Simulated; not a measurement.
## Electronic structure of C₂CuNO (Cu(CO)(CN)) (charge +1, doublet) in real space

The calculation's input:

```
crystal:
  periodic: [false, false, false]
  atoms:
    - {symbol: Cu, position_ang: [-0.020119, 0.097052, -0.057685]}
    - {symbol: C, position_ang: [0.005848, 0.010767, 1.960530]}
    - {symbol: O, position_ang: [0.021093, -0.041314, 3.073775]}
    - {symbol: C, position_ang: [-0.019794, 0.058316, -1.911757]}
    - {symbol: N, position_ang: [0.012962, -0.124822, -3.064874]}
basis:
  gaussian: {orbitals: def2-TZVP, initial_orbitals: start.molden}
total_charge: 1
magnetization: {spin_polarized: true, initial_magnetization: 1}
hamiltonian: {xc: pbe0, dispersion: d4}
scf: {omitted_lower_state_checks: [starts]}
output: {orbitals: {seedname: orbitals}}
```

Command:

```sh
dft run in.yaml --threads 4 --pin off --events-out ev --progress --plain --max-ram 3916MiB
```

Geometry: PBE0-D4/def2-SVP.

Level of theory: UKS PBE0-D4/def2-TZVP.

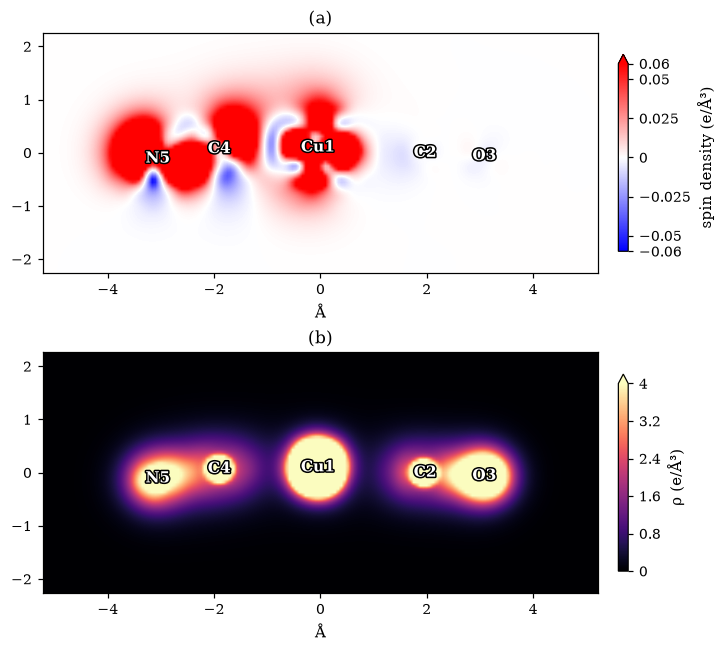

Figure 1. (a) spin density; (b) total electron density on the molecular plane.

### What does the map show?

The plane passes through Cu, C, O and N nuclei. C–O (1.11 Å): ρ at the midpoint is about 4.4 e/Å³. C–N (1.17 Å): the density is about 3.5 e/Å³ at the midpoint. C–Cu (1.85 Å): the density is about 0.89 e/Å³ at the midpoint. C–Cu (2.02 Å): ρ at the midpoint is about 0.58 e/Å³. The unpaired spin (1 electron) lies mostly on Cu1 (about 0.5), N5 (about 0.3) and C4 (about 0.2), in electrons by Hirshfeld's partition.

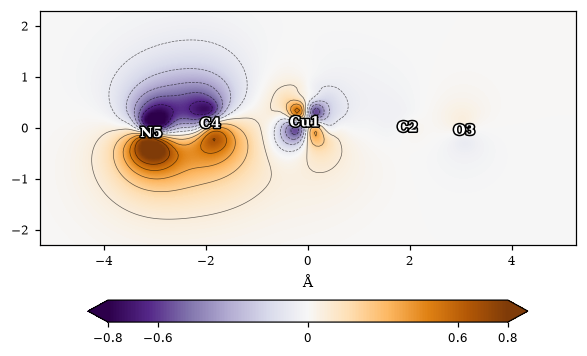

Figure 2. The HOMO−1 (α) on the molecular plane (values in Å⁻³ᐟ²; the overall sign is arbitrary).

### Where does this orbital lie, and at what energy?

It lies mainly on N5 (about 55 %), C4 (about 40 %) and Cu1 (about 5 %). Its energy is −15.38 eV.

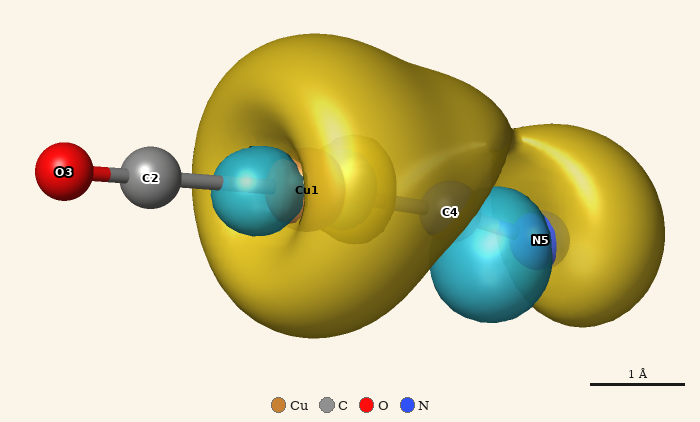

Figure 3. One frontier orbital at ±0.08 Å⁻³ᐟ² (yellow and cyan are the two phases), seen at a tilt.

### Which orbital is it: HOMO (β) or LUMO (β)?

The LUMO (β), at −12.56 eV. It lies mainly on Cu1 (about 55 %), N5 (about 25 %) and C4 (about 20 %).

The PBE0-D4/def2-TZVP single point behind this (5 atoms in its input) took 6.5 s (wall time) on 4 threads of AMD EPYC 7B13. The host was shared, and the program was a development build.
